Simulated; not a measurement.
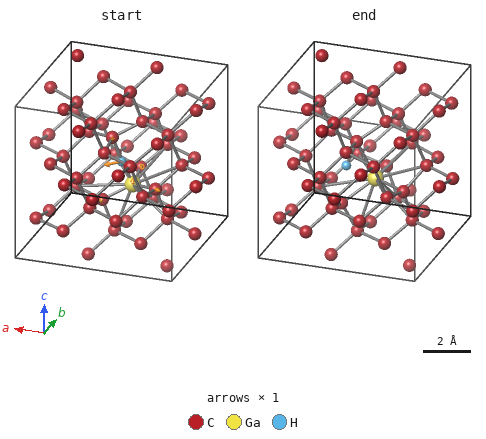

The structure of a defect cell of composition C63GaH before (left) and after (right) a relaxation, at one scale. The orange arrows give the displacements, at their true length.

A ball-and-stick model of the cell of the calculation (origin shifted), seen from a free direction.

All numbers below come from an electronic-structure code, DFT, PBEsol, PAW, plane waves. Set-up: plane-wave cutoff 420 eV; k-point mesh 1 × 1 × 1; mesh shifted by (0.25, 0.25, 0.25); no spin polarisation; atoms relaxed in a fixed cell; force threshold 0.03 eV/Å; at most 80 steps.

Question: Summarise the run.

Answer: The energy falls by 14.356 eV per cell of the calculation in 11 geometry steps. The largest force component goes from 20 to 0.024 eV/Å. The H atom moves most: 0.80 Å along [3 −1 −1]. Largest moves by element: H 0.80 Å, C 0.29 Å, Ga 0.28 Å. The cell doesn't change. Near-neighbour distances that change, for instance: C–Ga 2.418 → 1.957 Å, C–Ga 1.458 → 1.809 Å, C–Ga 2.197 → 2.483 Å, C–Ga 1.445 → 1.727 Å. Among the angles between lasting bonds that change: C–C–H 94.9° → 144.6°, C–C–Ga 116.1° → 101.6°, C–C–H 94.7° → 81.3°.

Limits of the set-up: the periodic images lie only 7.1 Å apart, so the values are limited by the cell's size.

Timing: the PBEsol relaxation behind this (65 atoms in its input) took 9.8 s of wall time on one NVIDIA GB300 GPU, with 8 threads of Arm Neoverse V2. The command was `dft run in.yaml --threads 8 --pin off --max-ram 76000MiB --runs-dir r --events-out ev --progress --plain --backend cuda --devices 0,`. The host was shared, so the time is rough. The program was a development build.
